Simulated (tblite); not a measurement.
**Geometry relaxation, with input and output: C9H14Si**

The run: geometry relaxation of C9H14Si. Method and program: GFN2-xTB geometry optimisation, gas phase (tblite 0.8.0).

It belongs to a series of runs on one base structure; here: H on C replaced by cPent.

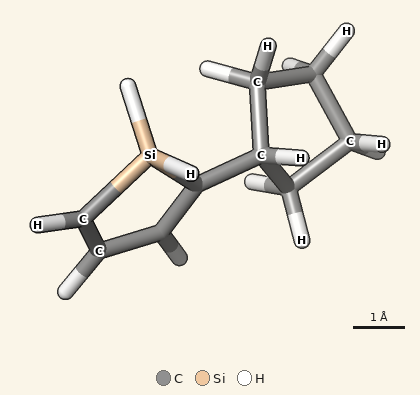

Figure 1. The input geometry (stick view, seen at a tilt). Bond lengths as drawn: C–C 1.30 to 1.54 Å, C–H 1.08 to 1.13 Å, C–Si 1.85 to 1.86 Å and H–Si 1.43 to 1.46 Å.

**Input file**
```
{"job": {"kind": "relax", "xc": "GFN2-xTB", "basis": "xTB"}, "charge": 0, "multiplicity": 1}
C      3.032800    -0.943200    -0.661600
C      3.554100    -0.074600     0.155200
Si     2.204500     1.043700     0.744400
C      0.984600     0.122600    -0.315300
C     -0.441000     0.456200    -0.370700
C     -1.192400     0.243500     0.912200
C     -2.614500    -0.071500     0.496400
C     -2.619900     0.090900    -1.016600
C     -1.214700    -0.459500    -1.305100
C      1.638300    -0.834000    -0.906900
H      3.666100    -1.724700    -1.136400
H      4.586500    -0.006800     0.479400
H      2.321800     2.388300     0.188800
H      1.940400     0.969100     2.151400
H     -0.629700     1.493300    -0.687700
H     -0.790300    -0.587700     1.525300
H     -1.237700     1.169200     1.544400
H     -3.353400     0.565800     0.994500
H     -2.840800    -1.131700     0.730900
H     -3.411800    -0.465300    -1.513900
H     -2.621900     1.171000    -1.251600
H     -1.145800    -1.505900    -0.973600
H     -0.919300    -0.353800    -2.336600
H      1.092500    -1.535200    -1.605800
```

The first line tells a small driver script what to run in tblite; the rest is the geometry in Å.

Machine: 1 CPU thread, shared host.

Run as:
```bash
OMP_NUM_THREADS=1 python <driver script> task.json out
```

**What the program printed**
```
step      E/eV     max force
  0    -763.80952    3.746
  1    -764.04712    1.978
  2    -764.14515    0.516
  3    -764.18917    0.434
  4    -764.24678    0.678
  5    -764.27459    0.474
  6    -764.29406    0.265
  7    -764.30912    0.331
  8    -764.32340    0.310
  9    -764.33636    0.250
 10    -764.34637    0.202
 11    -764.35500    0.177
 12    -764.36324    0.189
 13    -764.37122    0.186
 14    -764.37761    0.172
 15    -764.38195    0.149
 16    -764.38502    0.121
 17    -764.38770    0.122
 18    -764.39040    0.123
 19    -764.39309    0.163
 20    -764.39553    0.135
 21    -764.39768    0.105
 22    -764.39966    0.106
 23    -764.40143    0.098
 24    -764.40285    0.099
 25    -764.40397    0.073
 26    -764.40486    0.054
 27    -764.40562    0.059
 28    -764.40638    0.070
 29    -764.40719    0.066
 30    -764.40804    0.073
 31    -764.40882    0.072
 32    -764.40949    0.071
 33    -764.41014    0.061
 34    -764.41088    0.067
 35    -764.41161    0.070
 36    -764.41216    0.047
 37    -764.41255    0.047
 38    -764.41291    0.043
 39    -764.41328    0.055
 40    -764.41361    0.051
 41    -764.41386    0.034
 42    -764.41407    0.046
 43    -764.41432    0.044
 44    -764.41457    0.046
 45    -764.41476    0.031
 46    -764.41488    0.027
 47    -764.41500    0.036
 48    -764.41517    0.038
 49    -764.41539    0.036
 50    -764.41561    0.028
 51    -764.41579    0.026
 52    -764.41596    0.027
 53    -764.41613    0.032
 54    -764.41629    0.026
 55    -764.41641    0.024
 56    -764.41650    0.022
 57    -764.41658    0.019
 58    -764.41667    0.019
 59    -764.41675    0.018
 60    -764.41681    0.018
 61    -764.41686    0.019
 62    -764.41692    0.015
 63    -764.41700    0.023
 64    -764.41709    0.023
 65    -764.41719    0.028
 66    -764.41729    0.024
 67    -764.41738    0.021
 68    -764.41749    0.027
 69    -764.41762    0.024
 70    -764.41774    0.030
 71    -764.41784    0.023
 72    -764.41793    0.016
 73    -764.41800    0.017
 74    -764.41807    0.019
 75    -764.41812    0.020
 76    -764.41817    0.018
 77    -764.41822    0.017
 78    -764.41827    0.014
 79    -764.41832    0.016
 80    -764.41836    0.014
 81    -764.41840    0.013
 82    -764.41844    0.015
 83    -764.41849    0.015
 84    -764.41855    0.019
 85    -764.41863    0.018
 86    -764.41871    0.019
 87    -764.41880    0.017
 88    -764.41889    0.019
 89    -764.41900    0.025
 90    -764.41913    0.023
 91    -764.41928    0.029
 92    -764.41946    0.028
 93    -764.41968    0.030
 94    -764.41994    0.038
 95    -764.42026    0.034
 96    -764.42062    0.041
 97    -764.42093    0.030
 98    -764.42114    0.043
 99    -764.42137    0.033
100    -764.42159    0.028
101    -764.42173    0.030
102    -764.42187    0.021
103    -764.42205    0.030
104    -764.42228    0.032
105    -764.42257    0.040
106    -764.42280    0.033
107    -764.42295    0.023
108    -764.42308    0.024
109    -764.42323    0.035
110    -764.42338    0.042
111    -764.42351    0.031
112    -764.42362    0.020
113    -764.42372    0.020
114    -764.42377    0.017
115    -764.42384    0.018
116    -764.42388    0.018
117    -764.42393    0.017
118    -764.42398    0.018
119    -764.42404    0.019
120    -764.42409    0.015
121    -764.42412    0.010
122    -764.42415    0.011
123    -764.42418    0.010
```

**Trajectory as extended XYZ (Å, eV, eV/Å), 4 of the 124 frames kept, from step=0 to step=123**
```
24
Properties=species:S:1:pos:R:3:forces:R:3 step=0 energy=-763.80952
C     3.0328   -0.9432   -0.6616    1.2390  -2.2910  -1.5050
C     3.5541   -0.0746    0.1552    1.4200   1.4830   1.6630
Si    2.2045    1.0437    0.7444    0.0250   1.0610   0.1300
C     0.9846    0.1226   -0.3153   -0.5720   1.8240   1.4500
C    -0.4410    0.4562   -0.3707    0.1120  -0.5310  -0.8020
C    -1.1924    0.2435    0.9122   -0.2020   0.7470   2.0920
C    -2.6145   -0.0715    0.4964   -1.1450  -0.7190   0.1240
C    -2.6199    0.0909   -1.0166    0.3800  -0.2440  -0.0450
C    -1.2147   -0.4595   -1.3051   -0.8620   0.3870  -0.2750
C     1.6383   -0.8340   -0.9069   -1.1510  -2.6020  -2.4360
H     3.6661   -1.7247   -1.1364   -0.7140   0.4070   0.1560
H     4.5865   -0.0068    0.4794   -0.1330  -0.2720  -0.3070
H     2.3218    2.3883    0.1888    0.0810   0.2050   0.1240
H     1.9404    0.9691    2.1514   -0.0930   0.0430   0.5700
H    -0.6297    1.4933   -0.6877    0.4980  -0.1270  -0.0240
H    -0.7903   -0.5877    1.5253    0.0520   0.5370  -0.3190
H    -1.2377    1.1692    1.5444    0.5140  -0.7220  -0.3250
H    -3.3534    0.5658    0.9945    0.0710  -0.1880  -0.0630
H    -2.8408   -1.1317    0.7309   -0.1180   0.5290  -0.0110
H    -3.4118   -0.4653   -1.5139   -0.0930   0.2530  -0.0100
H    -2.6219    1.1710   -1.2516   -0.3790  -0.5940  -0.2370
H    -1.1458   -1.5059   -0.9736    0.0120   0.3390  -0.2400
H    -0.9193   -0.3538   -2.3366    0.0960  -0.0800  -0.3620
H     1.0925   -1.5352   -1.6058    0.9620   0.5540   0.6520
24
Properties=species:S:1:pos:R:3:forces:R:3 step=41 energy=-764.41386
C     3.0818   -0.9868   -0.6408   -0.0110  -0.0100   0.0060
C     3.6093   -0.0863    0.1984   -0.0270   0.0010  -0.0180
Si    2.2462    1.0705    0.7863    0.0000   0.0180   0.0060
C     1.0048    0.1148   -0.2839    0.0170   0.0120   0.0000
C    -0.4405    0.4572   -0.4090    0.0090  -0.0060  -0.0080
C    -1.2039    0.2810    0.9214    0.0030  -0.0030  -0.0060
C    -2.6584   -0.0471    0.5346   -0.0020  -0.0010   0.0130
C    -2.6976   -0.0312   -0.9984    0.0000  -0.0020   0.0140
C    -1.2658   -0.3652   -1.4005   -0.0020  -0.0100  -0.0050
C     1.6550   -0.8764   -0.9118    0.0060   0.0120   0.0110
H     3.6518   -1.7716   -1.1201   -0.0070  -0.0060  -0.0070
H     4.6550   -0.0810    0.4592   -0.0340  -0.0030   0.0050
H     2.3882    2.4599    0.3441    0.0240  -0.0060   0.0140
H     1.9712    0.9855    2.2217    0.0020   0.0020  -0.0010
H    -0.5077    1.5120   -0.7049   -0.0080  -0.0010   0.0070
H    -0.7638   -0.5412    1.4872    0.0060  -0.0060  -0.0140
H    -1.1337    1.1772    1.5366    0.0040   0.0050  -0.0140
H    -3.3627    0.6677    0.9586    0.0010   0.0180  -0.0020
H    -2.9311   -1.0352    0.9055   -0.0010  -0.0140  -0.0070
H    -3.4240   -0.7359   -1.4017    0.0010   0.0010   0.0070
H    -2.9553    0.9668   -1.3579   -0.0010  -0.0050  -0.0020
H    -1.0782   -1.4288   -1.2505   -0.0110  -0.0140   0.0140
H    -1.0453   -0.1123   -2.4366    0.0030   0.0010  -0.0090
H     1.1930   -1.5740   -1.5965    0.0280   0.0180  -0.0060
24
Properties=species:S:1:pos:R:3:forces:R:3 step=82 energy=-764.41844
C     3.0803   -0.9686   -0.6566   -0.0060   0.0020  -0.0020
C     3.5864   -0.1130    0.2401    0.0040  -0.0030  -0.0140
Si    2.2279    1.0563    0.8118    0.0020   0.0020  -0.0020
C     1.0054    0.1415   -0.3157    0.0110   0.0020  -0.0010
C    -0.4438    0.4654   -0.4360    0.0090   0.0030   0.0000
C    -1.1804    0.2888    0.9076   -0.0050   0.0010  -0.0040
C    -2.6462   -0.0173    0.5500   -0.0070  -0.0020  -0.0080
C    -2.7030   -0.0651   -0.9831    0.0030  -0.0010  -0.0080
C    -1.2718   -0.3891   -1.3975    0.0070  -0.0020   0.0000
C     1.6652   -0.8280   -0.9667   -0.0020  -0.0020   0.0070
H     3.6551   -1.7433   -1.1468   -0.0040   0.0030  -0.0020
H     4.6202   -0.1355    0.5399    0.0090   0.0050   0.0070
H     2.4368    2.4451    0.3939   -0.0070  -0.0040   0.0090
H     1.9043    0.9669    2.2363    0.0050  -0.0090   0.0020
H    -0.5338    1.5148   -0.7437   -0.0080   0.0040   0.0000
H    -0.7377   -0.5483    1.4493   -0.0020   0.0050   0.0020
H    -1.0824    1.1765    1.5307    0.0000   0.0030   0.0000
H    -3.3258    0.7366    0.9462    0.0050   0.0040   0.0020
H    -2.9421   -0.9799    0.9672   -0.0070   0.0000   0.0020
H    -3.4207   -0.7994   -1.3473   -0.0040   0.0040   0.0030
H    -2.9846    0.9115   -1.3809   -0.0080   0.0000   0.0050
H    -1.0674   -1.4465   -1.2240    0.0010  -0.0020   0.0020
H    -1.0704   -0.1565   -2.4425   -0.0030  -0.0100  -0.0010
H     1.2168   -1.4930   -1.6909    0.0050  -0.0010   0.0000
24
Properties=species:S:1:pos:R:3:forces:R:3 step=123 energy=-764.42418
C     3.1204   -0.8818   -0.7552   -0.0010  -0.0020   0.0040
C     3.5937   -0.1039    0.2261    0.0020   0.0070   0.0020
Si    2.1887    0.9387    0.9189    0.0030  -0.0070   0.0010
C     1.0097    0.1260   -0.3265   -0.0020  -0.0020  -0.0040
C    -0.4417    0.4355   -0.4597    0.0010   0.0000   0.0000
C    -1.1788    0.3677    0.8893    0.0040   0.0020   0.0020
C    -2.6582    0.1196    0.5479    0.0050   0.0030  -0.0050
C    -2.7048   -0.1350   -0.9672    0.0030  -0.0070  -0.0040
C    -1.2709   -0.4989   -1.3434   -0.0030   0.0000   0.0030
C     1.7028   -0.7571   -1.0604    0.0060  -0.0010  -0.0040
H     3.7246   -1.5801   -1.3190   -0.0060  -0.0010  -0.0040
H     4.6271   -0.1177    0.5289   -0.0020  -0.0050   0.0010
H     2.3455    2.3786    0.7059   -0.0010   0.0010  -0.0030
H     1.8567    0.6336    2.3121    0.0090   0.0040   0.0010
H    -0.5353    1.4562   -0.8540   -0.0040   0.0010   0.0020
H    -0.7772   -0.4646    1.4689   -0.0040  -0.0030   0.0020
H    -1.0327    1.2778    1.4691    0.0010   0.0040   0.0050
H    -3.2777    0.9742    0.8182   -0.0050   0.0010  -0.0040
H    -3.0345   -0.7448    1.0947   -0.0030  -0.0030  -0.0040
H    -3.4141   -0.9183   -1.2316   -0.0070  -0.0020   0.0000
H    -2.9984    0.7763   -1.4912    0.0010  -0.0050  -0.0030
H    -1.0637   -1.5364   -1.0753    0.0020   0.0030   0.0050
H    -1.0712   -0.3647   -2.4058    0.0000   0.0060   0.0050
H     1.2784   -1.3612   -1.8499    0.0010   0.0070   0.0000
```

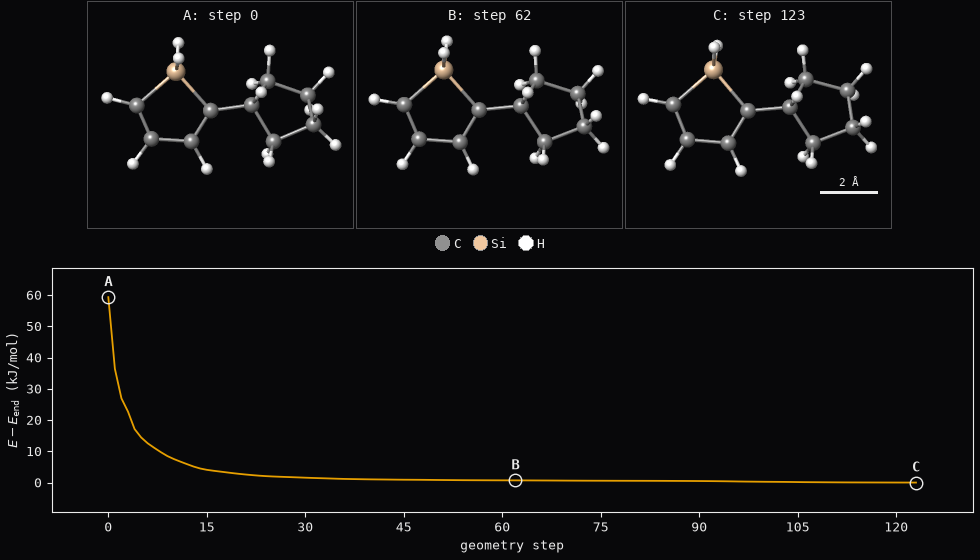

Figure 2. Frames of the relaxation (ball-and-stick view, seen at a tilt) above the curves, on which the letters mark them (steps are counted from 0).

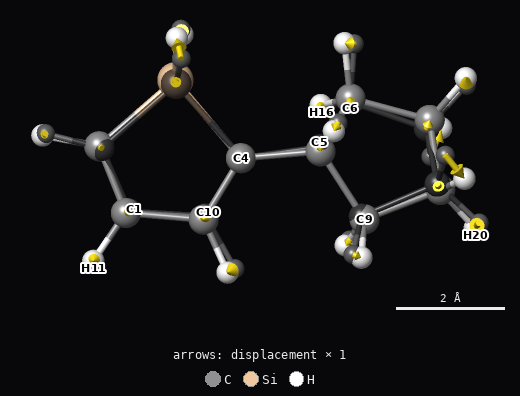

Figure 3. Start (faint) and end (solid) with the displacements as yellow arrows, at true length (ball-and-stick view, seen at a tilt). The two geometries are laid on each other by the best rigid fit. The atom that moves furthest after the best rigid fit is H21 (0.60 Å). By element the largest moves are H 0.60 Å, C 0.25 Å, Si 0.20 Å. Among the contacts that change: C10–H24 1.131 → 1.081 Å, Si3–C4 1.860 → 1.898 Å, C1–C2 1.301 → 1.339 Å, C5–C6 1.502 → 1.539 Å. Among the angles that change: C7–C8–C9 98.3° → 104.7°, C4–Si3–H13 107.0° → 113.1°, C7–C6–H17 106.8° → 112.5°. Over 123 geometry steps the energy falls by 59.3 kJ/mol. The largest force component goes from 2.6 to 0.009 eV/Å. (Atoms are counted from 1 in the order of the input.)

**Summary**

| quantity | value |
| --- | --- |
| outcome | converged |
| total energy | −764.4242 eV |
| wall time | 4.3 s |
| peak memory | 0.18 GiB |

Hardware: one thread of Intel Xeon at 2.5 GHz. The machine was shared with other jobs.
